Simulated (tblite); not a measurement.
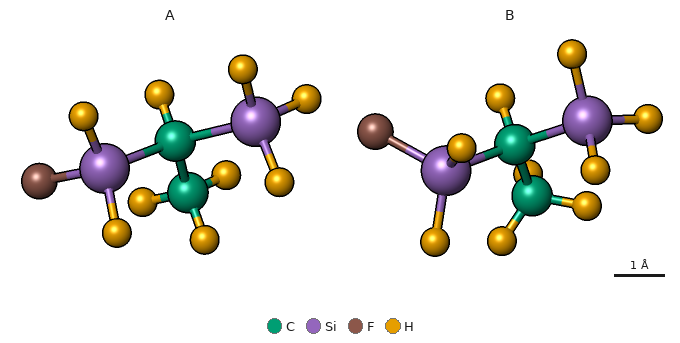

Two geometries of C₂H₉FSi₂, drawn at one scale. One is the start of a relaxation, the other its converged end. A ball-and-stick model, seen from a free direction.

Level of theory: GFN2-xTB geometry optimisation, gas phase (tblite 0.8.0). 

Which geometry has the lower energy?

Structure A is the relaxed one. The largest move after the best rigid fit is that of an H atom, 1.12 Å. By element the largest moves are H 1.12 Å, F 1.04 Å, Si 0.18 Å, C 0.11 Å. Some distances before and after: F–Si 1.707 → 1.616 Å, C–Si 1.862 → 1.905 Å, C–H 1.123 → 1.088 Å, C–C 1.497 → 1.532 Å. Among the angles between lasting bonds that change: F–Si–H 109.7° → 104.0°, Si–C–Si 107.7° → 113.0°, C–C–H 105.6° → 110.8°. Among other motions, groups turn about C–C by about 60°, C–Si by about 45°. The energy falls by 0.589 eV in 138 geometry steps. Cost: 1.2 s on 1 thread of Arm Neoverse N1, on a shared host.
